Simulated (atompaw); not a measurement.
**Run report: Md, pseudopotential generation**

System: mendelevium (Md, Z = 101), core [Xe] 4f14, reference valence 5d10 5f12 6s2 6p6 6d1 7s2 7p0, valence charge 33.
Method: PAW (atompaw) potential, PBE, scalar-relativistic, made with atompaw 4.2.0.5.

**Input**
```
Md 101
GGA-PBE scalarrelativistic loggrid 2001 logderivrange -13 5 451
7 7 6 5 0 0
7 1 0
6 2 1
5 3 12
0 0 0
c
c
c
c
c
v
v
c
c
c
c
v
v
c
c
v
v
c
v
3
2.30 2.20 1.50 1.15
n
n
n
y
0.85
n
custom rrkj gramschmidtortho sinc
4 0 troulliermartins
1.85
2.30
1.90
2.30
0.80
2.30
1.40
2.30
```

The lines that ask for output files, and the closing END, are left off the end of the input.

Hardware: 1 CPU thread, shared host.

Command:
```bash
atompaw < Md.input > Md.log
```

**The program's output**
```
 Completed calculations for Md (AE)

 Exchange-correlation type: GGA, Perdew-Burke-Ernzerhof

 Radial integration grid is logarithmic
 r0 =   6.9117477E-05 h =   6.9808652E-03   n =      2001 rmax =   8.0000000E+01

 Scalar relativistic calculation

 AEatom converged in  33 iterations
   nz     = 101.00
   delta  =       3.810090170821E-15

 All Electron Orbital energies:
  n  l      occupancy      energy
  1  0      2.0000000E+00 -1.0782147E+04
  2  0      2.0000000E+00 -2.0922403E+03
  3  0      2.0000000E+00 -5.4362203E+02
  4  0      2.0000000E+00 -1.4592390E+02
  5  0      2.0000000E+00 -3.3925601E+01
  6  0      2.0000000E+00 -4.8872109E+00
  7  0      2.0000000E+00 -3.6572041E-01
  2  1      6.0000000E+00 -1.6684540E+03
  3  1      6.0000000E+00 -4.2861726E+02
  4  1      6.0000000E+00 -1.0857734E+02
  5  1      6.0000000E+00 -2.1928203E+01
  6  1      6.0000000E+00 -2.1115546E+00
  7  1      0.0000000E+00 -8.1110916E-02
  3  2      1.0000000E+01 -3.4411068E+02
  4  2      1.0000000E+01 -7.6371617E+01
  5  2      1.0000000E+01 -1.0838770E+01
  6  2      1.0000000E+00 -1.1027030E-01
  4  3      1.4000000E+01 -4.4013117E+01
  5  3      1.2000000E+01 -7.6491135E-01

 Total energy
   Total                    :   -71307.49388382075995

 ---
 Completed calculations for Md (SC)

 Exchange-correlation type: GGA, Perdew-Burke-Ernzerhof

 Radial integration grid is logarithmic
 r0 =   6.9117477E-05 h =   6.9808652E-03   n =      2001 rmax =   8.0000000E+01

 Scalar relativistic calculation

 SCatom converged in   4 iterations
   nz     = 101.00
   delta  =       2.184664489871E-15

 Valence Electron Orbital energies:
  n  l      occupancy      energy
   6  0      2.0000000E+00 -4.8872109E+00
   7  0      2.0000000E+00 -3.6572041E-01
   6  1      6.0000000E+00 -2.1115546E+00
   7  1      0.0000000E+00 -8.1110916E-02
   5  2      1.0000000E+01 -1.0838770E+01
   6  2      1.0000000E+00 -1.1027030E-01
   5  3      1.2000000E+01 -7.6491135E-01

 Total energy
   Total                    :   -71307.49388380539312
   Valence                  :    -2004.64798429699317

 PAW parameters:
       lmax =            3
         rc =    2.3064695066343028
        irc =         1493
   rc_shape =    2.2118550004897437
    rc_vloc =    1.5066208821795268
    rc_core =    1.1555570268708053
   Vloc: Norm-conserving Troullier-Martins with l= 4;e=   0.0000E+00
   Projector type: RRKJ pseudization + Gram-Schmidt ortho.
   Sinc^2 compensation charge shape zeroed at   2.2119E+00

 Number of basis functions     8
 No.   n  nodes  l      Energy         Cp coeff         Occ
  1    6    5    0   -0.4887211E+01  0.1000000E+01  0.2000000E+01
  2    7    6    0   -0.3657204E+00 -0.1830101E-01  0.2000000E+01
  3    6    4    1   -0.2111555E+01  0.1000000E+01  0.6000000E+01
  4    7    5    1   -0.8111092E-01 -0.3242484E-01  0.0000000E+00
  5    5    2    2   -0.1083877E+02  0.1000000E+01  0.1000000E+02
  6    6    3    2   -0.1102703E+00  0.1517496E+01  0.1000000E+01
  7    5    1    3   -0.7649113E+00  0.1000000E+01  0.1200000E+02
  8  999    2    3    0.8500000E+00  0.7490237E+00  0.0000000E+00

 Eigenvalues of overlap operator (in the basis of projectors):
    1       -6.02290401E-01
    2       -4.68135483E-02
    3        2.61242375E-01
    4        9.04172108E-01
    5        1.17318083E+00
    6        5.69178773E+00
    7        5.10140512E+03
    8        5.79452089E+04

The overlap operator has at least one negative eigenvalue!
It might be not positive definite...
Program is stopping.
This probably means that your projectors are too similar
or that your PAW basis is incomplete.
Advice: try to change your input parameters (f.i. : reference energies).
```

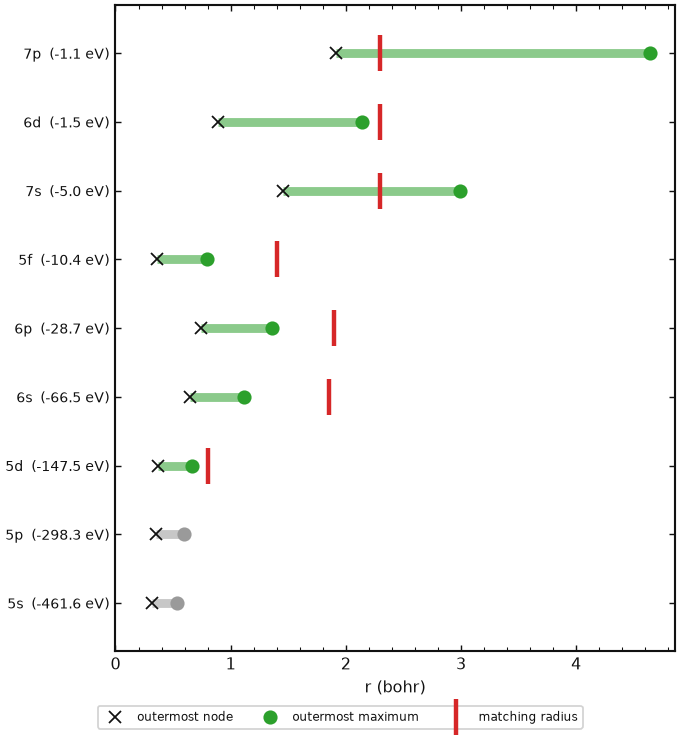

**Figure 1.** Outer shells of the all-electron reference atom: each bar runs from the outermost node (or the nucleus) to the outermost maximum of u(r); the tick is the radius chosen for the pseudo-wave. Shells without a tick have no pseudo-wave of their own. Levels, nodes and maxima are from ld1.x, scalar-relativistic.

- Radii against the shells: 5d: 0.80 bohr, outside the maximum; 6s: 1.85 bohr, outside the maximum; 6p: 1.90 bohr, outside the maximum; 5f: 1.40 bohr, outside the maximum; 7s: 2.30 bohr, between node and maximum; 6d: 2.30 bohr, outside the maximum; 7p: 2.30 bohr, between node and maximum.

**Outcome**

- outcome: ended with an error
- wall time: 7.2 s

**Diagnosis**

The generator stopped with the message “atompaw: The overlap operator has at least one negative eigenvalue!”. In words: the overlap operator built from these waves and projectors is not positive definite.
